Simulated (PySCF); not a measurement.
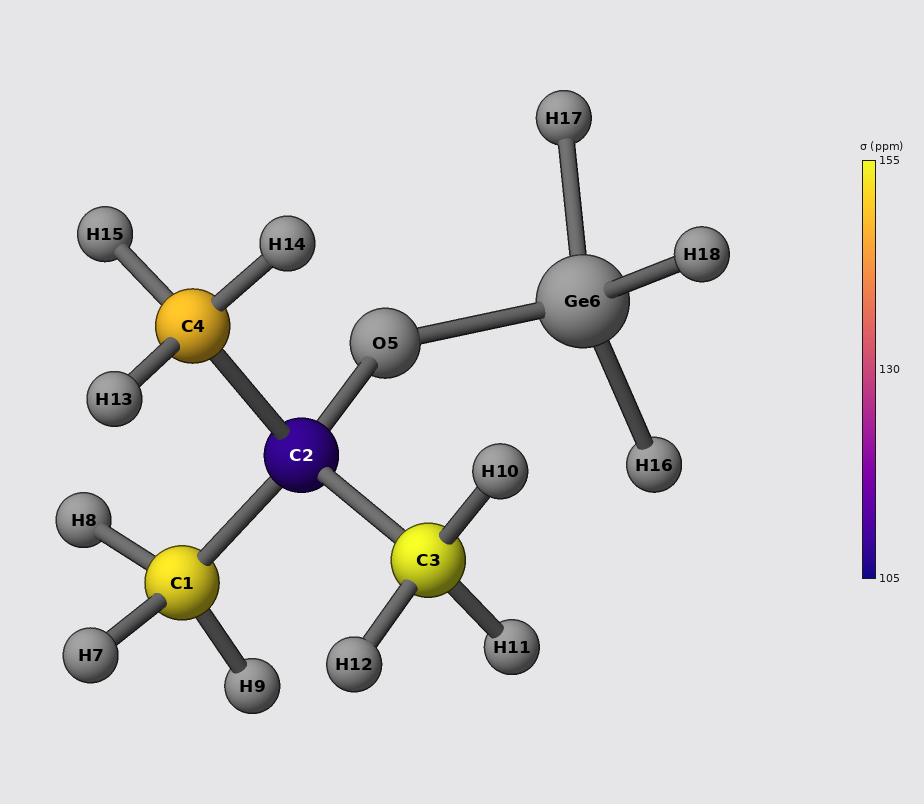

Atoms are coloured by their isotropic NMR shieldings (C only, the others grey). Geometry: a frame of a GFN2-xTB molecular-dynamics simulation, not a minimum. Properties computed with GIAO PBE0/pcSseg-1 NMR shielding, non-relativistic, gas phase (PySCF 2.14.0).

> Which C atom is the most shielded (lowest chemical shift)?

C3 (154.6 ppm).

> Which C atom is the least shielded (highest chemical shift)?

C2 (108.7 ppm).

> How wide is the range of C shifts?

45.9 ppm.

Give the isotropic NMR shieldings of the C atoms atom by atom.

```csv
atom,σ (ppm)
C1,152.5
C2,108.7
C3,154.6
C4,148.5
```

Cost: the PBE0/pcSseg-1 NMR shielding run behind this (18 atoms in its input) needed 96 s of wall time on one thread (processor not recorded).
